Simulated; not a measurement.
# Amorphous Si (234 atoms): from LDA to hybrid functionals, part 2 of 2

Aim: see how levels and forces of amorphous Si (234 atoms) change from semilocal to hybrid functionals, and at what cost.

Kohn-Sham DFT, PBE, PAW (set soft_2), plane waves.

The cell: 234 Si. The quench rate of 200 K/ps is orders of magnitude faster than experiment. The network of bonds at the start is that of the classical potential that made the cell. The Brillouin zone is sampled at Γ only, in a cell whose shortest periodic width is 17 Å.

So far. Step 3 (Functional r2SCAN (500 eV)): Forces differ from the reference by 71 meV/Å r.m.s., 28 % of their size; the pressure by -1.2 GPa. It took 3 min and 10 cycles; the reference's time can't be set against it, since the two runs asked for unlike analyses. Step 4 (Functional LDA): Forces differ from the reference by 26 meV/Å r.m.s., 10 % of their size; the pressure by -2.9 GPa.

**5. Functional HSE06, support functions**

HSE06 mixes in a quarter of exact exchange at short range, which counters self-interaction, at a higher cost. Besides, the basis becomes support functions.

This step: Kohn-Sham DFT, HSE06, PAW (set soft_2), localised support functions (medium).

File input.yaml:

```yaml
crystal:
  lattice:
    - [16.9022, 0.0, 0.0]
    - [0.0, 16.9022, 0.0]
    - [0.0, 0.0, 16.9022]
  atoms:
    [... the 234 atom lines of step 2 ...]
kpoints:
  mp_grid: { grid: [1, 1, 1] }
hamiltonian:
  xc: hse06
scf:
  occupations: { method: gaussian, width: 0.05 }
  eigensolver: { kind: { support_functions: { accuracy: medium } } }
  mixing: { beta: 0.4 }
  max_iter: 150
output:
  forces: true
  stress: true
  populations: true
  dos:
    method: { smearing: { sigma: 0.08 } }
    de: 0.1
    projected: { site_lists: { Si: [Si] } }
```

Launch:

```sh
$ dft run input.yaml --threads 8 --pin off --max-ram 15872MiB --backend cpu --events-out ev --progress --plain --runs-dir out
```

Numbers of over 12 decimals in the logs are rounded to 6 here.

Log:

```text
Warning: scf.eigensolver.kind.support_functions: disabling space-group detection — the functions' gradient is summed over unrotated k-points, so no spatial operation reduces the k-mesh or symmetrises the density; time reversal is kept, so that k and −k are solved as one point where they differ and the mesh holds both, and exact exchange and, on two spinor components, a DFT+U term hold to it where the run has them: [...]
settings of this run that can trade accuracy for cost: scf.eigensolver.kind.support_functions [...]
[...]
Crystal: 234 atoms, lattice volume = 4828.694 Å³
Basis set: ecut = 420 eV, 94341 PW (Γ), exchange–correlation on 240×240×240 points (8 copies of the dense FFT grid, shifted against one another)
Bands: 562, of which v1, the nominal top of the filled ones, is band 468 counted from 1 (467 counted from 0)
Symmetry: 1 space group operations
k-points: 1
[...]
Eigensolver: Support functions (medium, 72×72×72 points, laid for a spacing of at most 0.257060 Å, radius 4.452823 Å, 0 species' potentials softened for the grid, 1 wholly corrected for its errors in the mean over positions, 1 with the egg-box correction, [...]
[...]
Frozen-core exchange: fock
SCF iter   1: F=—  HF=-148751.324102 eV  |F-HF|=—  |Δ(HF+E_count)|=         —  Δρ=3.56e-2  dr2=7.43e1  ethr=1.00e-1
[...]
SCF iter  12: F=—  HF=-148790.415788 eV  |F-HF|=—  |Δ(HF+E_count)|=   1.94e-3  Δρ=8.83e-6  dr2=8.51e-6  ethr=5.02e-9  κ⁻¹=1.7e-6(r=8)
SCF iter  13: F=-148790.419329 eV  HF=-148790.419328 eV  |F-HF|=6.90e-7  |Δ(HF+E_count)|=   3.54e-3  Δρ=4.73e-6  dr2=2.48e-6  ethr=9.10e-10
No other occupation of the levels around the gap (0.049 eV) was tried. Of the excitations found among 13 occupied and 13 unoccupied levels over 0.66 eV the one that comes closest to being self-consistent, from an occupied level near Si atom 174 (71 % of it band 467) into an unoccupied one near Si atom 166 (70 % of it band 468), [...]
SCF 1 converged in 13 iterations: F = -148790.453042 eV  dr2 = 2.48e-6
[...]
output.dos: on the support functions the solved levels are converged up to 1.470 eV from the Fermi level, so that the curves end at 0.926 eV, below the run's highest bands: a larger scf.n_extra_bands or scf.max_iter (beside forces or a stress its default or more) can extend them
SCF converged after 13 iterations
Stability not checked: this state was not tested for a lower state beside it, because the mixer in use, unlike msr1, does not test its closes by its own steps (another_mixer; see scf.mixing.algorithm and scf.lower_state_search)
Free energy (F): -148790.453042 eV
Frozen-core exchange: fock
[...]
Internal energy: -148790.388468 eV  (E = F + TS)
E sigma→0 (E₀):  -148790.420755 eV
Entropy (-TS):   -0.064574 eV (-0.276 meV/atom)
Fermi energy:    6.188647 eV
[...]
Σ components = -148790.453042   (vs F -148790.453042, Δ=0.00e0)
Long-range exchange: its coarse grid errs by some 4.8e-3 eV a cell, by an estimate without the compensation charges of PAW files and what lies past its reach
--- Forces (eV/Å), atoms counted from 1 ---
  atom   1  Si     0.30537145    -0.30746365    -0.24343023
  atom   2  Si     0.11220839     0.24945164     0.00524487
  atom   3  Si    -0.15964388    -0.30409313     0.27847927
  atom   4  Si     0.04127264     0.25460683     0.11007280
[...]
atom 234  Si    -0.12485980    -0.32889236     0.31394030
  max |Σ_I F_I| component: 2.68e-3 eV/Å
--- Stress (GPa, compression-positive) ---
       -5.569553      -0.645035      -0.636972
       -0.645044      -5.881418       0.155306
       -0.636976       0.155301      -6.823055
  P = ⅓ Tr σ = -6.0913 GPa (-60.913 kbar)
--- Band table (eV) ---
[...]
guard bands above this table: 42 of the run's 562 bands (output.publish_guard_bands: true publishes all)
--- Löwdin populations: 234 sites ---
  site symbol       q [e]
     0     Si      3.9113
     1     Si      3.9718
     2     Si      3.8946
[...]
233     Si      3.9740
  spilling = 0.012351 (of n_electrons = 936.000000)
[...]
```

It took 14 min on 8 threads of Arm Neoverse V2, shared host; peak memory 13 GiB.

The program notes that the band table was not solved further than the SCF left it and it switched symmetry off.

Keys that differ from the reference: hamiltonian.xc = "hse06", support_functions.accuracy = "medium", scf.max_iter = 150 and scf.mixing.beta = 0.4.

Forces differ from the reference by 86 meV/Å r.m.s., 34 % of their size; the pressure by -1.7 GPa. It took 14 min and 13 cycles; the reference's time can't be set against it, since the two runs asked for unlike analyses. The two runs also began from different starting densities, which bears on cycles and time.

**6. Functional PBEsol**

PBEsol restores the gradient expansion of exchange for slowly varying densities and usually gives shorter bonds in solids than PBE.

This step: Kohn-Sham DFT, PBEsol, PAW (set soft_2), plane waves.

input.yaml, the sections that differ from step 5:

```yaml
hamiltonian:
  xc: pbesol
scf:
  occupations: { method: gaussian, width: 0.05 }
output:
  forces: true
  stress: true
  populations: true
  dos:
    method: { smearing: { sigma: 0.08 } }
    de: 0.1
    projected: { site_lists: { Si: [Si] } }
  eigenvalues: true
# crystal, kpoints: as in step 5
```

Log:

```text
[...]
Crystal: 234 atoms, lattice volume = 4828.694 Å³
Basis set: ecut = 420 eV, 94341 PW (Γ), exchange–correlation on 240×240×240 points (8 copies of the dense FFT grid, shifted against one another)
Bands: 702, of which v1, the nominal top of the filled ones, is band 468 counted from 1 (467 counted from 0)
Symmetry: 1 space group operations
[...]
k-points: 1
[...]
SCF iter   1: F=—  HF=-145351.294857 eV  |F-HF|=—  |Δ(HF+E_count)|=         —  Δρ=3.67e-3  dr2=1.67e0  ethr=1.77e-3  ⟨swp⟩=6.0  Hψ=3272  notcnv=0  defer=103
[...]
SCF iter  10: F=—  HF=-145351.020744 eV  |F-HF|=—  |Δ(HF+E_count)|=   2.65e-7  Δρ=5.82e-7  dr2=1.13e-7  ethr=7.80e-11  ⟨swp⟩=2.0  Hψ=797  notcnv=0  defer=210
SCF iter  11: F=-145351.020744 eV  HF=-145351.020744 eV  |F-HF|=8.53e-9  |Δ(HF+E_count)|=   4.75e-8  Δρ=2.58e-7  dr2=2.35e-8  ethr=1.07e-11  ⟨swp⟩=18.0  Hψ=3904  notcnv=0
SCF 1 converged in 11 iterations: F = -145351.020744 eV  dr2 = 2.35e-8
[...]
SCF converged after 11 iterations
Free energy (F): -145351.020744 eV
[...]
Internal energy: -145350.913454 eV  (E = F + TS)
E sigma→0 (E₀):  -145350.967099 eV
Entropy (-TS):   -0.107291 eV (-0.459 meV/atom)
Fermi energy:    6.092124 eV
[...]
Σ components = -145351.020744   (vs F -145351.020744, Δ=0.00e0)
--- Forces (eV/Å), atoms counted from 1 ---
  atom   1  Si     0.17642483    -0.18601888    -0.20087235
  atom   2  Si     0.05849462     0.24878059    -0.04495514
  atom   3  Si    -0.11090705    -0.28490022     0.30628743
  atom   4  Si     0.00593402     0.30640905     0.02642188
[...]
atom 234  Si    -0.16741665    -0.28404508     0.19735193
  max |Σ_I F_I| component: 1.10e-5 eV/Å
--- Stress (GPa, compression-positive) ---
       -5.807484      -0.485305      -0.535998
       -0.485305      -6.010242       0.105059
       -0.535998       0.105059      -6.785656
  P = ⅓ Tr σ = -6.2011 GPa (-62.011 kbar)
--- Band table (eV) ---
[...]
--- Löwdin populations: 234 sites ---
  site symbol       q [e]
     0     Si      3.9159
     1     Si      3.9719
     2     Si      3.9043
[...]
233     Si      3.9718
  spilling = 0.012188 (of n_electrons = 936.000000)
```

Run time: 99 s. Hardware: 8 threads; peak memory 7.5 GiB.

Forces differ from the reference by 16 meV/Å r.m.s., 6.3 % of their size; the pressure by -1.8 GPa.

**7. The ladder side by side**

Differences are against the plane-wave reference (Kohn-Sham DFT, PBE, PAW (set soft_2), plane waves), whose r.m.s. force component is 0.255 eV/Å. Times are for 8 threads of Arm Neoverse V2, shared host. The reference's time includes grids, which some other runs skip.

```csv
run,"Δ force, r.m.s. (meV/Å)",share of r.m.s. force (%),Δ pressure (GPa),cycles,time,host memory (GiB)
reference,-,-,-,10,99 s,7.5
functional r2SCAN (500 eV),71.3,27.9,-1.19,10,3 min,14
functional LDA,26.2,10.3,-2.89,10,93 s,7.0
"functional HSE06, support functions",86.4,33.9,-1.69,13,14 min,13
functional PBEsol,16.0,6.28,-1.80,11,99 s,7.5
```

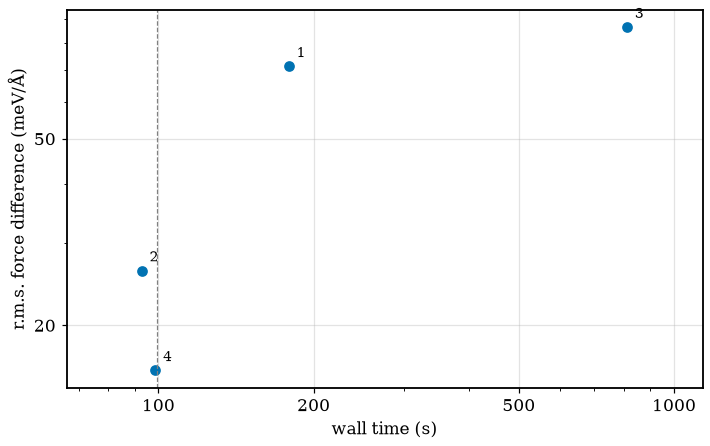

Force difference from the reference against wall time; the dashed line marks the reference's time. Points: 1 functional r2SCAN (500 eV); 2 functional LDA; 3 functional HSE06, support functions; 4 functional PBEsol.

**8. What the reference run shows**

With the settings judged, the reference run is read for its physics.

Neighbours are counted within 2.98 Å (Si-Si).

Length of the force by element and coordination:

```csv
element,coordination,atoms,mean length of the force (eV/Å),spread,least,most
Si,all,234,0.396,0.197,0.0371,1.09
Si,4,130,0.342,0.185,0.0371,0.881
Si,5,89,0.453,0.189,0.0872,0.985
Si,6,14,0.477,0.128,0.227,0.697
Si,7,1,1.09,0,1.09,1.09
```

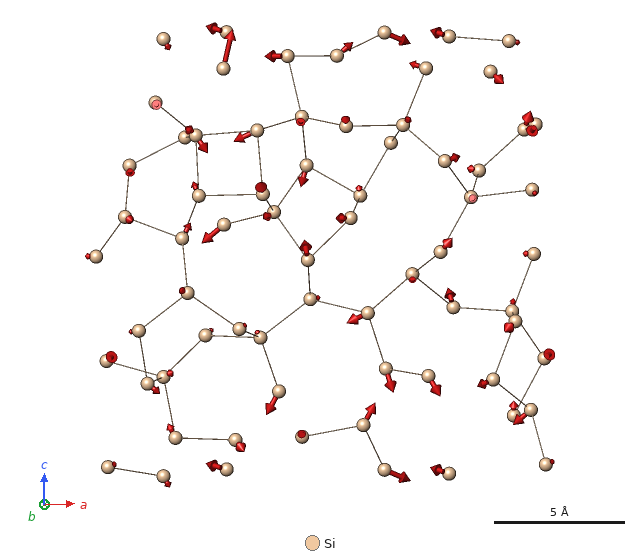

Forces as arrows; the longest in the cell is 1.09 eV/Å. Drawn is a slice 4 Å thick, seen along the normal of the ac plane. Bonds to atoms that aren't drawn are left out.

The mean of these charges, 0.049 e, is only the charge that the projection spills.

Löwdin charges by element and coordination (they lack the spilled electrons, 0.049 e an atom on average):

```csv
element,coordination,atoms,mean charge (e),spread,least,most
Si,all,234,0.0491,0.0261,-0.0298,0.125
Si,4,130,0.0545,0.0228,-0.0298,0.125
Si,5,89,0.0396,0.0278,-0.0296,0.110
Si,6,14,0.0579,0.0272,0.019,0.106
Si,7,1,0.0671,0,0.0671,0.0671
```

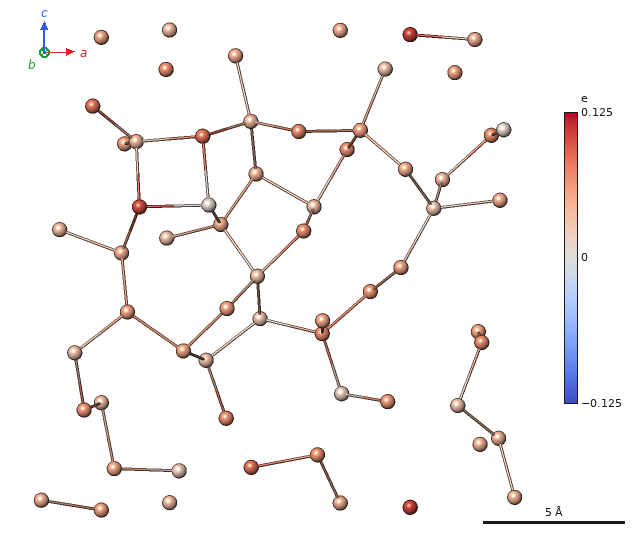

Atoms coloured by Löwdin charge. Drawn is a slice 4 Å thick, seen along the normal of the ac plane. Bonds to atoms that aren't drawn are left out.

Density of states as counts of states in windows of 1 eV (from the Fermi level), total and the larger projections:

```csv
from (eV),to (eV),total,Si p,Si s
-13,-12,2.0,0.1,1.9
-12,-11,34.0,8.0,25.8
-11,-10,44.2,14.1,29.9
-10,-9,78.7,27.0,51.3
-9,-8,63.4,22.9,40.1
-8,-7,67.0,27.9,38.7
-7,-6,64.5,32.0,32.1
-6,-5,65.2,39.1,25.6
-5,-4,77.5,59.8,17.0
-4,-3,112.5,98.4,13.0
-3,-2,137.7,124.9,11.0
-2,-1,106.7,95.4,9.1
-1,0,79.2,64.6,11.7
0,1,83.6,60.1,17.7
1,2,110.8,74.1,23.5
2,3,136.4,90.0,22.7
```

The curve was stored every 0.100 eV, coarse against its broadening of 0.08 eV, so these counts are rough.

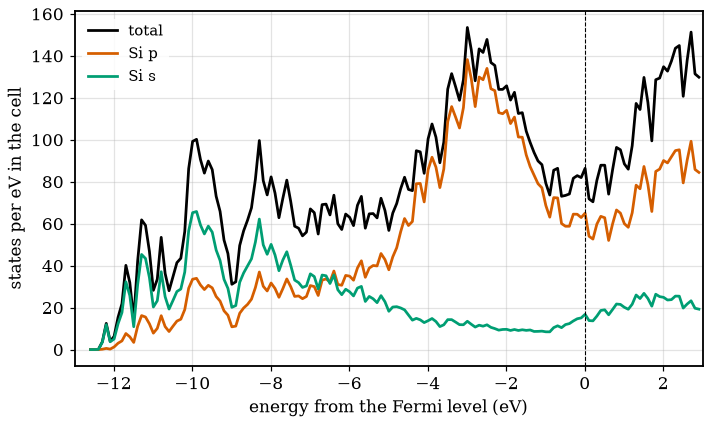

Total and projected density of states, with the broadening of the input.

The levels nearest the highest filled one (over half full), pooled over k-points and spins:

```csv
level less the highest filled one (eV),occupation
-0.117,2
-0.103,2.00
-0.0693,1.98
-0.0565,1.94
-0.0299,1.75
0,1.24
0.0297,0.592
0.0494,0.274
0.0648,0.126
0.071,0.088
0.0977,0.014
0.158,0
```

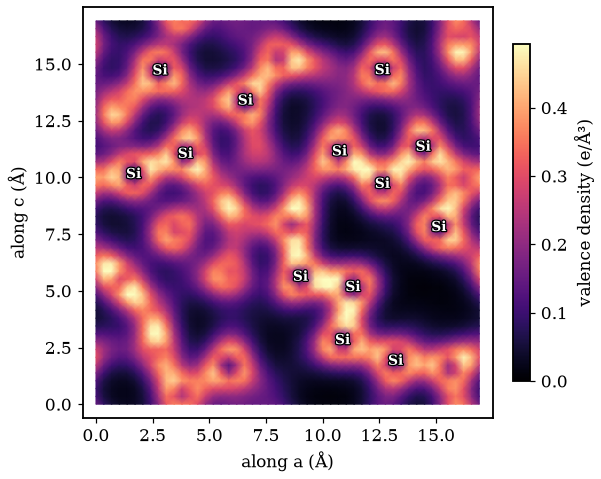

Valence density in the ac plane at fractional y = 0.070, with atoms of Si within 0.2 Å of it. It is the smooth field of the valence electrons, not physical close to the nuclei. The map starts off the cell's origin, so that atoms lie inside it.

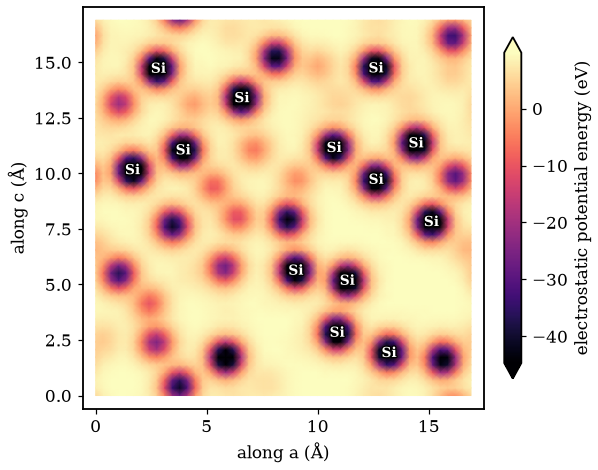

Electrostatic potential energy in the ac plane at fractional y = 0.070, with atoms of Si within 0.2 Å of it. With pseudopotentials it is smooth inside the atoms' cores, unlike the true potential. The map starts off the cell's origin, so that atoms lie inside it.

Löwdin charges run from -0.03 to +0.13 e, about a mean that is the spilled charge alone. Within 0.4 eV of the Fermi level the largest share is Si p (81 % of the projected weight).

**9. Distances and neighbours**

These statistics describe the geometry on which the runs were made.

Density 2.26 g/cm³, 20.64 Å³ an atom.

Pair distribution function in bins of 0.2 Å:

```csv
r (Å),total
2.30,1.38
2.50,3.65
2.70,0.66
2.90,0.29
3.10,0.37
3.30,0.72
3.50,0.55
3.70,1.42
3.90,1.79
4.10,1.51
4.30,1.06
4.50,0.88
4.70,0.79
4.90,0.85
5.10,0.83
5.30,0.92
5.50,0.92
5.70,1.05
5.90,1.08
6.10,1.10
6.30,1.00
6.50,0.94
6.70,0.96
6.90,0.99
7.10,1.00
7.30,1.05
7.50,1.04
7.70,1.00
```

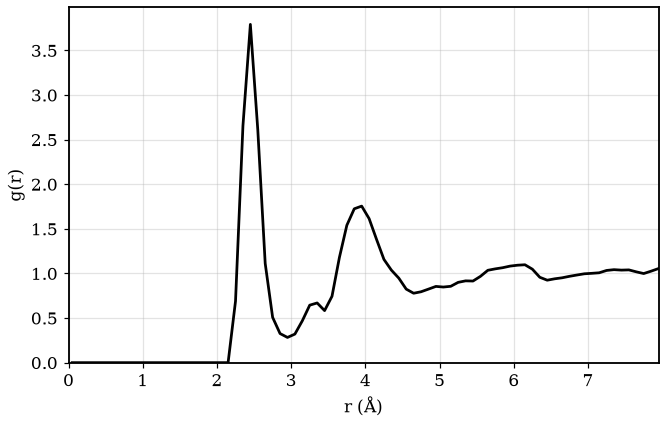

Pair distribution functions, lightly smoothed.

Bonds by pair of elements; cutoffs follow the first minimum of g(r), held within bounds set by covalent radii, and pairs that aren't listed don't count as bonded:

```csv
pair A-B,cutoff (Å),bonds,mean length (Å),spread (Å),shortest (Å),B about A,A about B
Si-Si,2.98,528,2.50,0.138,2.32,4.51,4.51
```

How many atoms have how many bonded neighbours:

```csv
element,mean,4,5,6,7
Si,4.51,130,89,14,1
```

The first peak of g(r) lies near 2.4 Å. With the cutoffs above, 56 % of Si atoms have 4 bonded neighbours.

The surroundings of Si221, which has 6 bonded neighbours where the commonest count for Si is 4, nearest first, numbered as they follow in the input and with coordinates relative to it.

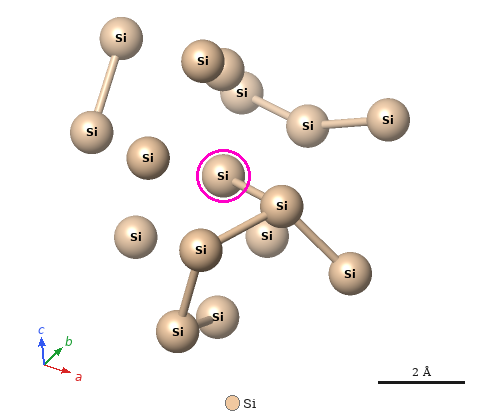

The atoms of the table, within 4.1 Å (arrows a, b, c point along x, y, z); some may hide others; the central atom is ringed.

```csv
atom,x,y,z,distance (Å),bonds,Löwdin charge (e),Fx,Fy,Fz (eV/Å)
Si221,0.00,0.00,0.00,0.00,6,0.08,-0.22,0.66,-0.05
Si180,2.25,-0.82,0.42,2.43,4,0.05,-0.21,0.30,-0.06
Si5,-0.93,1.57,1.76,2.53,5,0.07,0.53,-0.31,0.29
Si62,0.32,1.07,-2.32,2.57,5,0.04,0.17,-0.09,0.53
Si32,-1.65,-1.43,-1.44,2.61,5,0.02,-0.38,0.02,0.40
Si69,-0.60,-2.06,1.62,2.69,5,0.05,-0.42,0.04,-0.07
Si41,0.39,2.91,-0.28,2.95,6,0.07,-0.01,0.15,-0.44
Si164,-2.89,-1.13,0.98,3.26,5,0.05,-0.24,-0.18,-0.23
Si126,0.50,-1.37,-3.05,3.38,5,0.04,0.13,-0.21,0.02
Si133,-0.17,-0.18,3.37,3.38,5,0.00,0.13,0.28,0.11
Si103,1.49,-3.09,0.33,3.45,5,0.04,0.31,-0.13,0.18
Si66,3.66,-0.25,-1.41,3.93,4,0.06,0.13,0.04,0.19
Si57,2.68,3.04,0.62,4.09,4,0.08,-0.58,-0.36,0.17
Si182,0.92,-3.52,-1.95,4.13,4,0.07,0.20,0.13,-0.11
Si105,-1.98,3.60,-0.57,4.15,4,0.06,0.28,-0.07,-0.13
Si90,-3.39,0.99,2.17,4.15,5,0.02,0.12,-0.16,-0.36
```

The column of bonds counts only the pairs Si-Si within 2.98 Å; other neighbours, such as metal atoms beside each other in a compound, aren't counted, and periodic images can show an atom twice.

**10. Outcome**

| Property | Result |
| --- | --- |
| free energy per atom | -635.4584 eV/atom |
| pressure | -4.398 GPa |
| r.m.s. force component | 0.2552 eV/Å |
| wall time of the 5 DFT runs | 21 min |

**Reading.** Changes of model move the forces as follows: functional PBEsol (6.3 %), functional LDA (10 %), functional r2SCAN (500 eV) (28 %) and functional HSE06, support functions (34 %).

7 levels are partly filled, by over 2 % (at Γ alone): no clear gap opens at this level. Levels of broken or missing bonds inside a gap of the host would look the same. With the cutoffs above, 56 % of Si atoms have 4 bonded neighbours.

Caveats: The geometry was minimised with a classical potential after classical dynamics and isn't relaxed at this level: its force components are 0.26 eV/Å r.m.s. The pressure of -4.4 GPa belongs to a cell and atoms that aren't relaxed at this level.

Against the measurements quoted at the start:

```csv
quantity,measured,this cell,difference,method of the measurement
number of Si about Si,3.9,4.51,+15.7 %,X-ray diffraction
```

The cell differs from the measured neighbour counts by up to 15.7 %. The network comes from the model that made the cell; DFT did not move the atoms, so distances and counts test that model. Our coordination numbers hang on a cutoff, and experiments count neighbours in their own ways.

[Logs are printed without paths, hosts, clocks, repeated set-up lines and the standing remarks that a program may print on its own settings, such as how far it seeks lower states.]

[Hosts, paths, dates, database ids (printed as entryN), source tags and the programs' standing remarks are cut or masked in the printed files.]
